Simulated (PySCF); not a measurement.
**Property calculation, with input and output: Si$_{2}$H$_{4}$OF$_{2}$**

System: Si$_{2}$H$_{4}$OF$_{2}$, SMILES F[SiH2]O[SiH2]F.
Method: TPSSh/aug-cc-pVDZ, RKS (PySCF 2.14.0).

The geometry comes from this level: PBE0-D4/def2-TZVP.

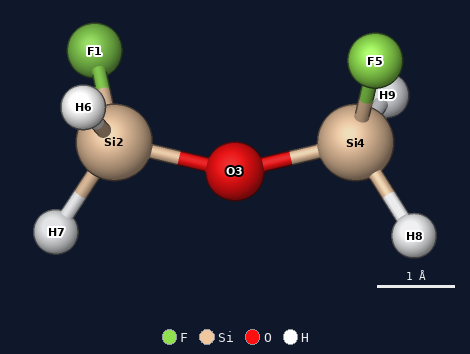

The input geometry (ball-and-stick view, seen on its broad side; atoms are numbered from 1 in the order of the input). Bond lengths as drawn: F–Si 1.59 Å, H–Si 1.48 Å and O–Si 1.62 Å.

Input (calc.py):
```python
import numpy
from pyscf import gto, scf, dft, lo

molecule = gto.M(
    atom='''
F    1.973900   0.519200   1.257600
Si   1.469300   0.540000  -0.253200
O    0.064600  -0.263500  -0.357600
Si  -1.433700  -0.625300   0.146300
F   -2.221800   0.723500   0.458000
H    1.277800   1.952100  -0.641500
H    2.472100  -0.164200  -1.075800
H   -2.139100  -1.319900  -0.948300
H   -1.374700  -1.408200   1.397300
''',
    spin=0,
    verbose=3,
    max_memory=1860,
    basis='aug-cc-pvdz',
)

mf = dft.RKS(molecule, xc='tpssh')
mf.conv_tol = 1e-08
mf.grids.level = 4
mf.kernel()

e_final = mf.e_tot
print('E(%s) = %.9f' % ('TPSSH', e_final))
dip = mf.dip_moment()
pop, q = mf.mulliken_pop()
quad = mf.quad_moment()
occ = mf.mo_coeff[:, mf.mo_occ > 0]
iaos = lo.vec_lowdin(lo.iao.iao(molecule, occ), mf.get_ovlp())
c = iaos.T @ mf.get_ovlp() @ occ
pop_iao, q_iao = scf.hf.mulliken_pop(lo.iao.reference_mol(molecule), (c * mf.mo_occ[mf.mo_occ > 0]) @ c.T, numpy.eye(c.shape[0]), verbose=0)
print('IAO charges', numpy.round(q_iao, 4))
```

Run as:
```bash
OMP_NUM_THREADS=1 python calc.py
```

Output:
```
converged SCF energy = -856.550228913128
E(TPSSH) = -856.550228913
Dipole moment(X, Y, Z, Debye):  0.18334, -0.85719, -1.17540
 ** Mulliken pop  **
pop of  0 F 1s            2.00567
pop of  0 F 2s            0.88896
pop of  0 F 3s            1.03619
pop of  0 F 4s            0.11698
pop of  0 F 2px           1.13183
pop of  0 F 2py           1.14564
pop of  0 F 2pz           1.05944
pop of  0 F 3px           0.69688
pop of  0 F 3py           0.70507
pop of  0 F 3pz           0.62913
pop of  0 F 4px           0.05394
pop of  0 F 4py           0.04864
pop of  0 F 4pz           0.03035
pop of  0 F 3dxy          0.00007
pop of  0 F 3dyz          0.00053
pop of  0 F 3dz^2         0.00106
pop of  0 F 3dxz          0.00074
pop of  0 F 3dx2-y2       0.00008
pop of  0 F 4dxy          0.00023
pop of  0 F 4dyz          0.00391
pop of  0 F 4dz^2         0.00587
pop of  0 F 4dxz          0.00354
pop of  0 F 4dx2-y2       0.00017
pop of  1 Si 1s           2.00022
pop of  1 Si 2s           2.04570
pop of  1 Si 3s           0.70413
pop of  1 Si 4s           0.27213
pop of  1 Si 5s          -0.01320
pop of  1 Si 2px          2.00504
pop of  1 Si 2py          2.00464
pop of  1 Si 2pz          2.00437
pop of  1 Si 3px          0.41727
pop of  1 Si 3py          0.52165
pop of  1 Si 3pz          0.34504
pop of  1 Si 4px          0.10146
pop of  1 Si 4py          0.34448
pop of  1 Si 4pz          0.10826
pop of  1 Si 5px         -0.00078
pop of  1 Si 5py          0.01061
pop of  1 Si 5pz         -0.00287
pop of  1 Si 3dxy         0.07371
pop of  1 Si 3dyz         0.08820
pop of  1 Si 3dz^2        0.06608
pop of  1 Si 3dxz         0.12317
pop of  1 Si 3dx2-y2      0.11287
pop of  1 Si 4dxy         0.00447
pop of  1 Si 4dyz         0.01757
pop of  1 Si 4dz^2       -0.00245
pop of  1 Si 4dxz        -0.00436
pop of  1 Si 4dx2-y2     -0.00265
pop of  2 O 1s            2.00892
pop of  2 O 2s            0.78997
pop of  2 O 3s            0.99790
pop of  2 O 4s            0.23619
pop of  2 O 2px           0.92443
pop of  2 O 2py           0.99560
pop of  2 O 2pz           1.00720
pop of  2 O 3px           0.46776
pop of  2 O 3py           0.67214
pop of  2 O 3pz           0.70083
pop of  2 O 4px          -0.05028
pop of  2 O 4py           0.06462
pop of  2 O 4pz           0.08169
pop of  2 O 3dxy          0.00104
pop of  2 O 3dyz          0.00041
pop of  2 O 3dz^2         0.00057
pop of  2 O 3dxz          0.00098
pop of  2 O 3dx2-y2       0.00103
pop of  2 O 4dxy          0.00119
pop of  2 O 4dyz          0.00069
pop of  2 O 4dz^2         0.00235
pop of  2 O 4dxz         -0.00203
pop of  2 O 4dx2-y2       0.00134
pop of  3 Si 1s           2.00022
pop of  3 Si 2s           2.04571
pop of  3 Si 3s           0.70413
pop of  3 Si 4s           0.27181
pop of  3 Si 5s          -0.01327
pop of  3 Si 2px          2.00507
pop of  3 Si 2py          2.00455
pop of  3 Si 2pz          2.00443
pop of  3 Si 3px          0.36637
pop of  3 Si 3py          0.37940
pop of  3 Si 3pz          0.53820
pop of  3 Si 4px          0.02253
pop of  3 Si 4py          0.13644
pop of  3 Si 4pz          0.39524
pop of  3 Si 5px         -0.00191
pop of  3 Si 5py         -0.00341
pop of  3 Si 5pz          0.01229
pop of  3 Si 3dxy         0.09898
pop of  3 Si 3dyz         0.12572
pop of  3 Si 3dz^2        0.06031
pop of  3 Si 3dxz         0.08735
pop of  3 Si 3dx2-y2      0.09167
pop of  3 Si 4dxy        -0.01367
pop of  3 Si 4dyz         0.03456
pop of  3 Si 4dz^2        0.00594
pop of  3 Si 4dxz        -0.00275
pop of  3 Si 4dx2-y2     -0.01150
pop of  4 F 1s            2.00567
pop of  4 F 2s            0.88896
pop of  4 F 3s            1.03619
pop of  4 F 4s            0.11696
pop of  4 F 2px           1.11818
pop of  4 F 2py           1.07500
pop of  4 F 2pz           1.14373
pop of  4 F 3px           0.68455
pop of  4 F 3py           0.64419
pop of  4 F 3pz           0.70234
pop of  4 F 4px           0.05383
pop of  4 F 4py           0.03189
pop of  4 F 4pz           0.04721
pop of  4 F 3dxy          0.00082
pop of  4 F 3dyz          0.00050
pop of  4 F 3dz^2         0.00031
pop of  4 F 3dxz          0.00019
pop of  4 F 3dx2-y2       0.00065
pop of  4 F 4dxy          0.00409
pop of  4 F 4dyz          0.00317
pop of  4 F 4dz^2         0.00160
pop of  4 F 4dxz          0.00094
pop of  4 F 4dx2-y2       0.00392
pop of  5 H 1s            0.75164
pop of  5 H 2s            0.02584
pop of  5 H 3s           -0.00243
pop of  5 H 2px           0.00067
pop of  5 H 2py           0.00843
pop of  5 H 2pz           0.00108
pop of  5 H 3px           0.00060
pop of  5 H 3py           0.02281
pop of  5 H 3pz           0.00945
pop of  6 H 1s            0.75192
pop of  6 H 2s            0.02965
pop of  6 H 3s           -0.00273
pop of  6 H 2px           0.00431
pop of  6 H 2py           0.00262
pop of  6 H 2pz           0.00311
pop of  6 H 3px           0.01354
pop of  6 H 3py           0.00025
pop of  6 H 3pz           0.01741
pop of  7 H 1s            0.75191
pop of  7 H 2s            0.02972
pop of  7 H 3s           -0.00272
pop of  7 H 2px           0.00226
pop of  7 H 2py           0.00241
pop of  7 H 2pz           0.00537
pop of  7 H 3px           0.00829
pop of  7 H 3py           0.01802
pop of  7 H 3pz           0.00488
pop of  8 H 1s            0.75165
pop of  8 H 2s            0.02588
pop of  8 H 3s           -0.00242
pop of  8 H 2px           0.00045
pop of  8 H 2py           0.00293
pop of  8 H 2pz           0.00680
pop of  8 H 3px           0.00240
pop of  8 H 3py           0.01868
pop of  8 H 3pz           0.01180
 ** Mulliken atomic charges  **
charge of    0F =     -0.56491
charge of    1Si =      0.65524
charge of    2O =     -0.90453
charge of    3Si =      0.65559
charge of    4F =     -0.56489
charge of    5H =      0.18190
charge of    6H =      0.17993
charge of    7H =      0.17985
charge of    8H =      0.18184
Traceless quadrupole moment (Debye*A):

IAO charges [-0.5293  1.2832 -0.8609  1.2832 -0.5293 -0.1636 -0.1598 -0.1598 -0.1636]
```

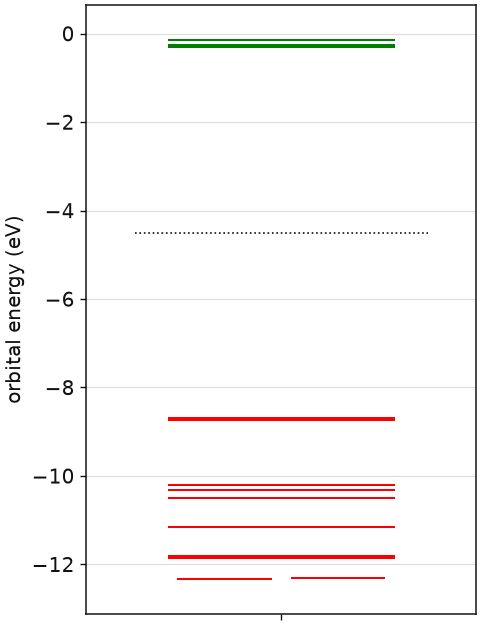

Orbital energies near the frontier; the dotted line parts filled from empty levels, and levels within 0.02 eV of each other stand side by side. Highest filled −8.69 eV, lowest empty −0.31 eV, 8.38 eV apart.

Results in brief:

| quantity | value |
| --- | --- |
| outcome | converged |
| total energy | −856.550229 hartree |
| basis functions | 159 |
| HOMO | −8.69 eV |
| LUMO | −0.31 eV |
| dipole moment | 1.47 D |
| hardware | 1 thread of Arm Neoverse V1, 24 GiB of memory available, shared host |
| wall time | 71 s |
| peak memory | 1.2 GiB |
